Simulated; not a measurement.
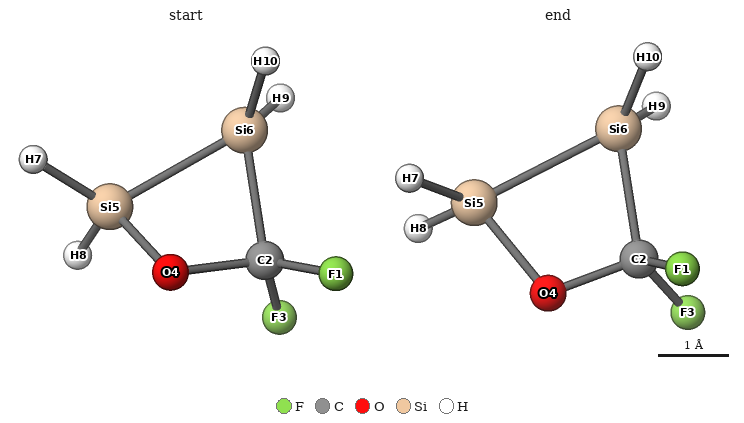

The structure of CH4F2OSi2 (coarse preliminary run) before (left) and after (right) a relaxation, at one scale.

The picture is a ball-and-stick view, seen face on.

The start comes from a force field.

All numbers below come from RKS PBE-D4/def2-SVP. (force threshold 0.03 eV/Å; at most 200 steps)

What changed between the two?

After 12 accepted moves (14 points after the start) the energy has fallen by 0.979 eV. The largest force component goes from 5.4 to 0.03 eV/Å. The line search rejected the trial steps at points 4, 7 of the run, counted from 0. The largest moves after the best rigid fit, 0.59 Å, are those of O4 and H8. By element the largest moves are H 0.59 Å, O 0.59 Å, F 0.57 Å, Si 0.14 Å, C 0.04 Å. Among the contacts that change: O4–Si5 1.594 → 1.738 Å, Si5–Si6 2.225 → 2.337 Å, C2–O4 1.492 → 1.396 Å, F1–C2 1.298 → 1.364 Å. Bond angles that change, for instance: O4–C2–Si6 93.9° → 102.3°, F1–C2–O4 116.8° → 109.1°, C2–O4–Si5 100.7° → 106.8°. Among other motions, torsion angles change about C2–O4 by about 35°, O4–Si5 by about 30°, C2–Si6 by about 25°. Cost: 21 s on 4 threads of Arm Neoverse V1, with other jobs on the host.
